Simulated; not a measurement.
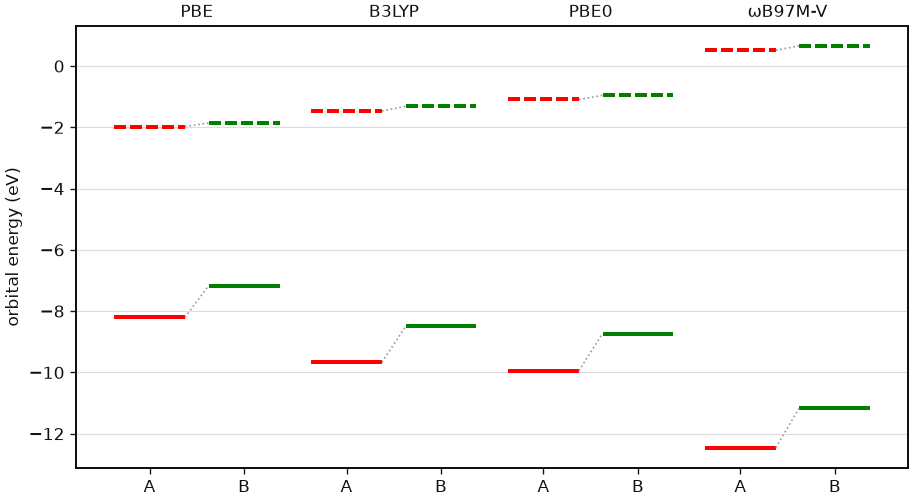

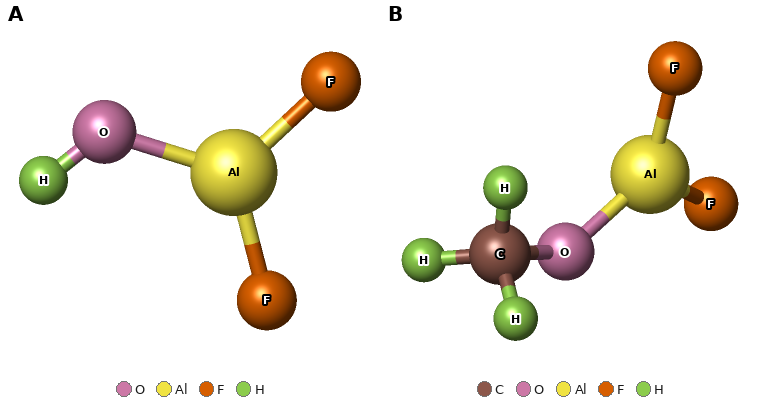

One change: A, AlHOF₂ (SMILES [OH][Al]([F])[F]), becomes B, CH₃AlF₂O (SMILES C[O][Al]([F])[F]). H on O is replaced by CH₃. HOMO (solid) and LUMO (dashed) computed in def2-TZVPP at PBE0-D4/def2-TZVP geometries, both minima by their frequencies, gas phase. Empty levels above zero depend strongly on the basis.

> What does the change do to HOMO and LUMO?

PBE: the HOMO rises by 1.04 eV, the LUMO rises by 0.12 eV, and the separation goes from 6.23 to 5.31 eV. B3LYP: the HOMO rises by 1.17 eV, the LUMO rises by 0.15 eV, and the separation goes from 8.20 to 7.19 eV. PBE0: the HOMO rises by 1.22 eV, the LUMO rises by 0.13 eV, and the separation goes from 8.85 to 7.77 eV. ωB97M-V: the HOMO rises by 1.30 eV, the LUMO rises by 0.15 eV, and the separation goes from 12.97 to 11.81 eV.

> Do the functionals agree on the effect?

They agree on the direction for both levels; the HOMO shift lies between 1.04 and 1.30 eV and the LUMO shift between 0.12 and 0.15 eV, while the separations themselves differ by up to 6.7 eV between functionals.

Caveats: one conformer of each flexible molecule.
